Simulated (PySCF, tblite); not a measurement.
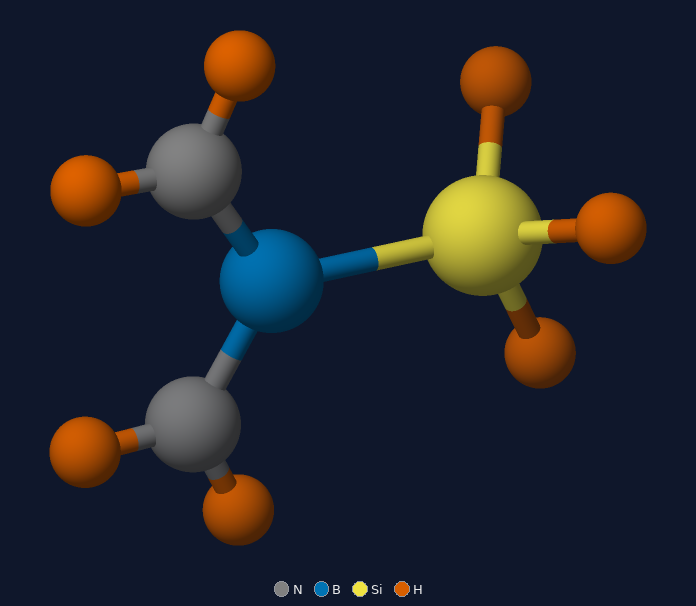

Ball-and-stick drawing of a structure.

The geometry was computed by an optimisation with GFN2-xTB. A GFN2-xTB frequency run at this geometry shows a minimum.

What is the molecular formula?

BH7N2Si, 11 atoms: 1 boron, 7 hydrogen, 2 nitrogen and 1 silicon.

Give a SMILES string for it.

NB(N)[SiH3]

Name some functional groups or characteristic bonds that it holds.

Among them: Si–H bond.

Does it have rings?

It has no ring.

How many bonds of each kind are drawn?

4 N–H, 3 Si–H, 2 B–N, 1 B–Si.

The parts below concern this one geometry. Atoms keep their numbers from picture to picture.

Excitation

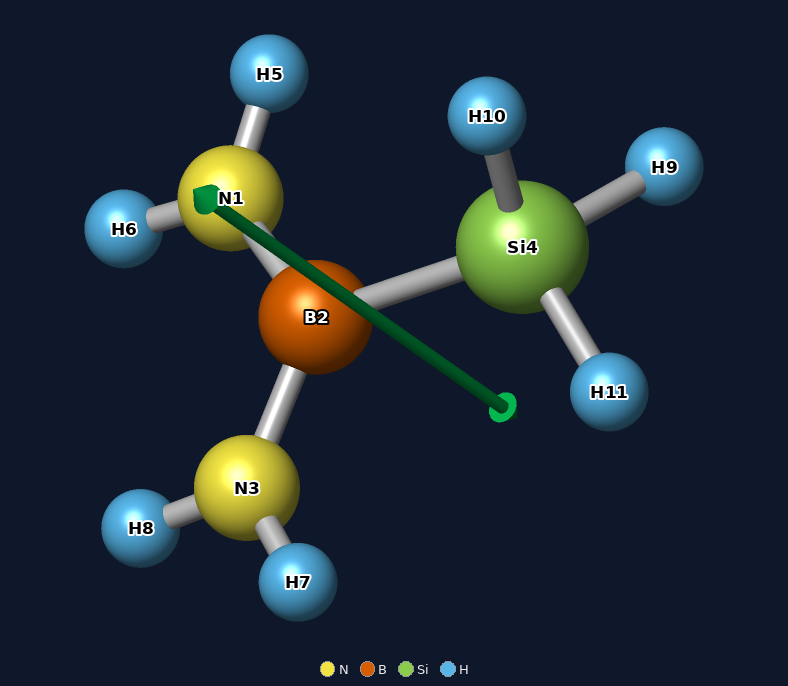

The double arrow shows the direction of the transition dipole to excited singlet state 3 (its length means nothing). A GFN2-xTB frequency run at this geometry shows a minimum. Level of theory: TDDFT PBE0/def2-SVPD, vertical, gas phase, core orbitals frozen in the response (PySCF 2.14.0).

Where does the transition lie, and how strong is it?

6.92 eV (179 nm), oscillator strength 0.021, mainly HOMO → LUMO+2 (weight 0.95); transition dipole 0.90 D.

Core levels

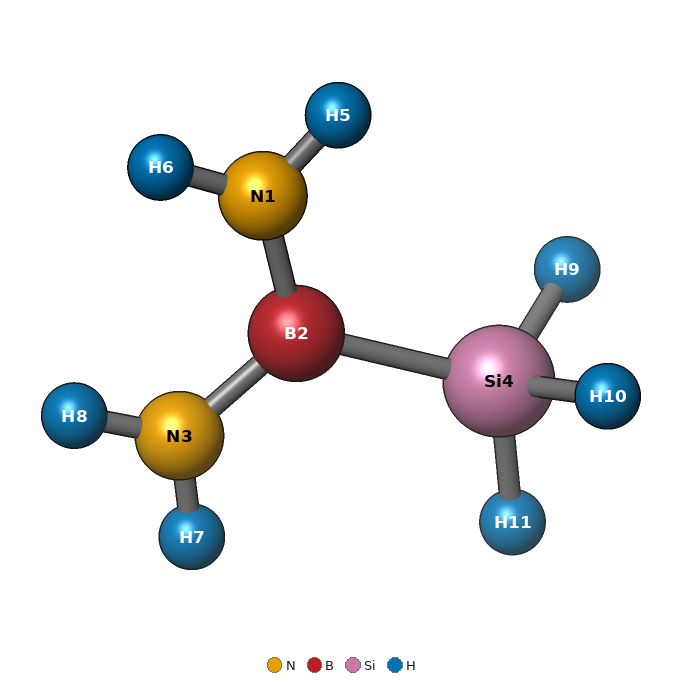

A GFN2-xTB frequency run at this geometry shows a minimum. Method: delta-SCF UKS SCAN, pcX-2 on the ionised atom, pcseg-1 elsewhere, spin-free X2C (PySCF 2.14.0).

Give the core-electron binding energies (to vacuum; p and d levels without spin–orbit splitting) of N1 1s, B2 1s, Si4 1s, Si4 2p.

| atom | level | binding energy (eV) |
| --- | --- | --- |
| N1 | 1s | 404.8 |
| B2 | 1s | 195.3 |
| Si4 | 1s | 1845.5 |
| Si4 | 2p | 106.0 |

Polarisability

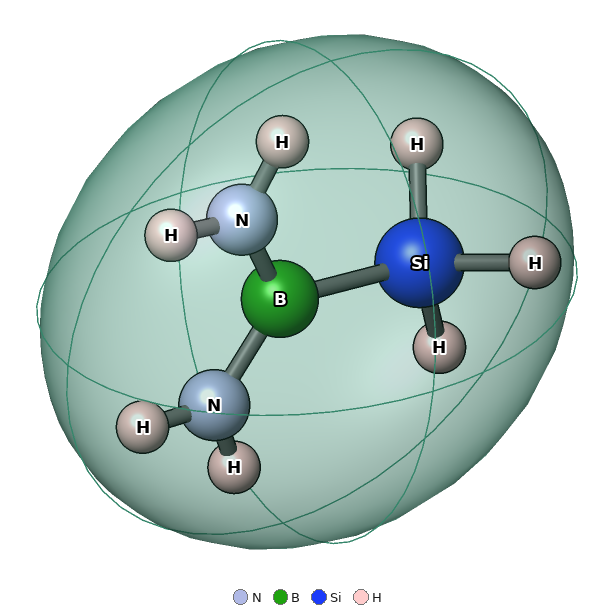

The ellipsoid shows the static dipole polarisability: its half-axes are proportional to the principal values. A GFN2-xTB frequency run at this geometry shows a minimum. Computed with PBE0/def2-SVPD (PySCF 2.14.0).

Give the principal values, the mean and the anisotropy.

Principal values 50.6, 64.2, 70.4 bohr³; mean 61.7 bohr³ (9.15 Å³); anisotropy 17.5 bohr³, so the longest axis is 1.39 times the shortest.

The geometry is semi-empirical. Around B, Si such bond lengths and angles can be off by a tenth of an ångström or more and by several degrees, and values that hang on the shape move with them.

Timing (inputs of 11 atoms): wall time on one thread of Arm Neoverse V2, TDDFT PBE0/def2-SVPD in PySCF, 10 s. Time covers all that its run computed. The hosts were shared with other jobs, which can slow a run.
